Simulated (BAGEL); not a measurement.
**B3LYP/6-31G(d) (density fitting with qzvpp-jkfit, spherical functions) run of CH3F3Si (SMILES F[SiH2]C(F)F)**

What is the energy change on altering one bond length of CH3F3Si at B3LYP/6-31G* (density fitting with qzvpp-jkfit, spherical functions)? 

The results are computed with BAGEL 1.2.2.

1 further run of the same task is left out (set aside as unsound or not needed).

### Step 1. The system as given

CH3F3Si: 8 atoms, total charge 0, spin state singlet. SMILES: `F[SiH2]C(F)F`. The coordinates come from a GFN2-xTB relaxation. This is one conformer, not always the lowest.

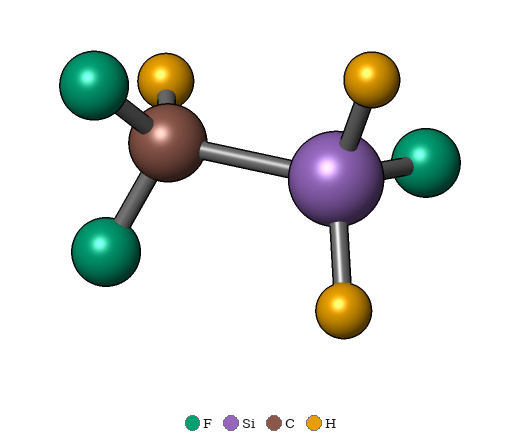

Viewed from a chosen angle; fluorine teal, silicon purple, carbon brown, hydrogen amber.

### Step 2. The energy at B3LYP/6-31G(d) (density fitting with qzvpp-jkfit, spherical functions)

Input file dft.json:

```json
{ "bagel": [

{
  "title": "molecule",
  "basis": "6-31gs.json",
  "df_basis": "qzvpp-jkfit",
  "angstrom": true,
  "geometry": [
    { "atom": "F", "xyz": [      -1.462770,       0.847720,       1.164450 ] },
    { "atom": "Si", "xyz": [      -0.037300,       0.131090,       0.973010 ] },
    { "atom": "C", "xyz": [       0.062000,      -0.173540,      -0.937110 ] },
    { "atom": "F", "xyz": [       0.745100,      -1.318570,      -1.219960 ] },
    { "atom": "F", "xyz": [       0.745820,       0.829330,      -1.556980 ] },
    { "atom": "H", "xyz": [      -0.119250,      -1.148950,       1.648850 ] },
    { "atom": "H", "xyz": [       0.978190,       1.084710,       1.371880 ] },
    { "atom": "H", "xyz": [      -0.911790,      -0.251790,      -1.444130 ] }
  ]
},

{ "title": "ks", "xc_func": "b3lyp" },

{ "title": "print", "file": "orbitals.molden", "orbitals": true }

]}
```

The basis set 6-31G* is read from a file made from the Basis Set Exchange's data (not shown).

On the command line:

```bash
BAGEL_NUM_THREADS=1 BAGEL dft.json > dft.out
```

Log:

```text
* using 1 threads per process

  ===============================================================
  ===============================================================

  *** Geometry ***

  { "atom" : "F", "xyz" : [     -2.764235,      1.601959,      2.200492 ] },
  { "atom" : "Si", "xyz" : [     -0.070487,      0.247724,      1.838722 ] },
  { "atom" : "C", "xyz" : [      0.117163,     -0.327943,     -1.770881 ] },
  { "atom" : "F", "xyz" : [      1.408035,     -2.491736,     -2.305390 ] },
  { "atom" : "F", "xyz" : [      1.409396,      1.567207,     -2.942266 ] },
  { "atom" : "H", "xyz" : [     -0.225350,     -2.171201,      3.115875 ] },
  { "atom" : "H", "xyz" : [      1.848511,      2.049805,      2.592477 ] },
  { "atom" : "H", "xyz" : [     -1.723033,     -0.475814,     -2.729010 ] },

  Number of auxiliary basis functions:      488

  Since a DF basis is specified, we compute 2- and 3-index integrals:
    o Being stored without compression. Storage requirement is 0.025 GB

  Number of basis functions:       80
  Number of electrons      :       50

    * METHOD: MOLECULE                             0.24

  *** Kohn-Sham DFT ***

    * Removing 14561 points whose weight is below 1.00e-10
    * Grid points: 104687

  === Nuclear Repulsion ===
   243.0605900781

       - DIIS with orbital gradients will be used.

  === KS iteration (b3lyp / 6-31gs.json) ===
      0       -599.26674801          0.13121306           0.36
      1       -547.04454448          0.19911678           0.33
      2       -394.68738634          0.22518829           0.34
      3       -516.78301417          0.34071318           0.33
      4       -615.54040220          0.12812801           0.33
      5       -626.76569246          0.06423024           0.33
      6       -628.17247873          0.04071993           0.33
      7       -628.88129939          0.01224851           0.33
      8       -628.93560083          0.00566337           0.33
      9       -628.95044323          0.00083211           0.32
     10       -628.95077347          0.00039320           0.34
     11       -628.95085130          0.00006955           0.34
     12       -628.95085464          0.00000799           0.34
     13       -628.95085466          0.00000571           0.34
     14       -628.95085467          0.00000124           0.33
     15       -628.95085467          0.00000027           0.34
     16       -628.95085467          0.00000022           0.34
     17       -628.95085467          0.00000004           0.34
     18       -628.95085467          0.00000002           0.34
     19       -628.95085467          0.00000000           0.34
    * SCF iteration converged.

    * Permanent dipole moment:
           (    0.019825,     0.180380,    -0.423238) a.u.

    * METHOD: KS                                   7.27

    * METHOD: PRINT                                0.02

  ===============================================================
```

Wall time 7.8 s (1 thread of Arm Neoverse V1, shared host); peak memory 0.42 GiB.

### Step 3. The distorted shape at the same level

Input file calc.json:

```json
{ "bagel": [

{
  "title": "molecule",
  "basis": "6-31gs.json",
  "df_basis": "qzvpp-jkfit",
  "angstrom": "true",
  "geometry": [
    { "atom": "F", "xyz": [   -1.421797,    1.487714,    0.826544 ] },
    { "atom": "Si", "xyz": [    0.003673,    0.771084,    0.635104 ] },
    { "atom": "C", "xyz": [    0.102973,    0.466454,   -1.275016 ] },
    { "atom": "F", "xyz": [    0.786073,   -0.678576,   -1.557866 ] },
    { "atom": "F", "xyz": [    0.786793,    1.469324,   -1.894886 ] },
    { "atom": "H", "xyz": [   -0.119250,   -1.148950,    1.648850 ] },
    { "atom": "H", "xyz": [    1.019163,    1.724704,    1.033974 ] },
    { "atom": "H", "xyz": [   -0.870817,    0.388204,   -1.782036 ] }
  ]
},
{ "title": "ks", "xc_func": "b3lyp", "charge": 0 },
{ "title": "print", "file": "orbitals.molden", "orbitals": "true" }

]}
```

The basis set 6-31G* is read from a file made from the Basis Set Exchange's data (not shown).

On the command line:

```bash
BAGEL_NUM_THREADS=1 BAGEL calc.json > calc.out
```

Log:

```text
* using 1 threads per process

  ===============================================================
  ===============================================================

  *** Geometry ***

  { "atom" : "F", "xyz" : [     -2.686807,      2.811372,      1.561942 ] },
  { "atom" : "Si", "xyz" : [      0.006941,      1.457138,      1.200173 ] },
  { "atom" : "C", "xyz" : [      0.194591,      0.881470,     -2.409431 ] },
  { "atom" : "F", "xyz" : [      1.485463,     -1.282323,     -2.943940 ] },
  { "atom" : "F", "xyz" : [      1.486823,      2.776620,     -3.580816 ] },
  { "atom" : "H", "xyz" : [     -0.225350,     -2.171201,      3.115875 ] },
  { "atom" : "H", "xyz" : [      1.925939,      3.259218,      1.953928 ] },
  { "atom" : "H", "xyz" : [     -1.645606,      0.733599,     -3.367560 ] },

  Number of auxiliary basis functions:      488

  Since a DF basis is specified, we compute 2- and 3-index integrals:
    o Being stored without compression. Storage requirement is 0.025 GB

  Number of basis functions:       80
  Number of electrons      :       50

    * METHOD: MOLECULE                             0.24

  *** Kohn-Sham DFT ***

    * Removing 13990 points whose weight is below 1.00e-10
    * Grid points: 105258

  === Nuclear Repulsion ===
   240.3688695540

       - DIIS with orbital gradients will be used.

  === KS iteration (b3lyp / 6-31gs.json) ===
      0       -599.48306350          0.13050696           0.35
      1       -545.01145938          0.19557382           0.32
      2       -396.61522315          0.22359252           0.33
      3       -548.86876961          0.31177086           0.33
      4       -617.48429391          0.10708399           0.33
      5       -627.71153510          0.04654804           0.33
      6       -628.21552353          0.03519701           0.32
      7       -628.77783406          0.01386098           0.32
      8       -628.87391885          0.00432598           0.32
      9       -628.87975191          0.00239574           0.32
     10       -628.88249079          0.00051295           0.34
     11       -628.88263779          0.00017869           0.35
     12       -628.88265251          0.00007453           0.34
     13       -628.88265514          0.00001839           0.33
     14       -628.88265528          0.00000616           0.34
     15       -628.88265530          0.00000142           0.33
     16       -628.88265530          0.00000073           0.33
     17       -628.88265530          0.00000015           0.33
     18       -628.88265530          0.00000009           0.36
     19       -628.88265530          0.00000003           0.34
     20       -628.88265530          0.00000001           0.33
     21       -628.88265530          0.00000000           0.33
    * SCF iteration converged.

    * Permanent dipole moment:
           (    0.016640,    -0.203030,    -0.142189) a.u.

    * METHOD: KS                                   7.84

    * METHOD: PRINT                                0.02

  ===============================================================
```

Run time: 8.4 s. Hardware: 1 thread of Arm Neoverse V1, shared host; peak memory 0.42 GiB.

### Step 4. What came out

Level: B3LYP/6-31G* (density fitting with qzvpp-jkfit, spherical functions).

| quantity | value |
| --- | --- |
| first shape: total energy | -628.95085 Eh |
| first shape: dipole moment | 1.17 D |
| first shape: HOMO energy | -8.15 eV |
| first shape: LUMO energy | -0.26 eV |
| first shape: HOMO–LUMO gap | 7.89 eV |
| distorted shape: total energy | -628.88266 Eh |
| distorted shape: dipole moment | 0.63 D |
| distorted shape: HOMO energy | -8.06 eV |
| distorted shape: LUMO energy | -1.65 eV |
| distorted shape: HOMO–LUMO gap | 6.41 eV |
| energy change with the Si2–H6 bond stretched from 1.450 to 2.175 Å | 1.856 eV |

**Reading.** With the Si2–H6 bond stretched from 1.450 to 2.175 Å the energy rises by 1.86 eV (43 kcal/mol). The first shape isn't relaxed at this level, so the change isn't measured from a minimum.
